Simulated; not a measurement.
Below: the electronic bands of armchair BP nanoribbon (N = 3, H edges).

Method: DFT PBE, plane waves, PAW; relaxation at a fixed period. Run with stretch 1.06, cutoff 420 eV, 1×1×11 k-mesh, smearing width 0.05 eV, PAW set soft 2. Values taken over the cell's volume include its vacuum. The program's warnings: stress SCF threshold loose.

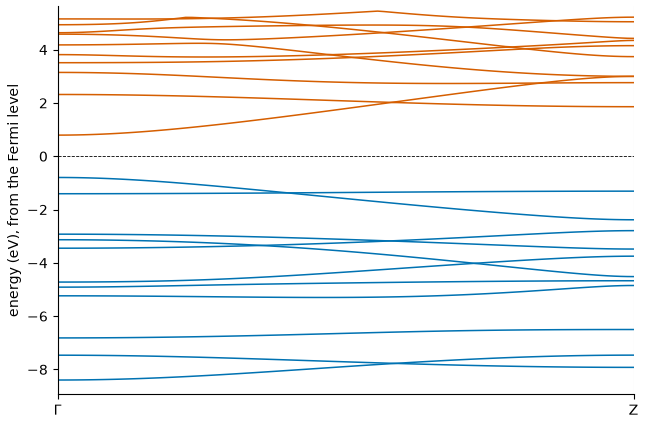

Electronic bands along the path; lines of filled and empty bands in two colours.

Question: What are the main numbers here, and why do they look so?

The 28 valence electrons fill 14 bands exactly, which allows a gap. On this path the gap is direct, 1.59 eV, with the valence top at Γ and the conduction bottom at Γ.

Run time: 23 s on 4 threads of Arm Neoverse V1, shared host (relaxation of atoms and bands, PBE, B3P3H4, 10 atoms, k-mesh 1×1×11, cutoff 420 eV).

[Hosts, paths, dates, database ids (printed as entryN), source tags and the programs' standing remarks are cut or masked in the printed files.]
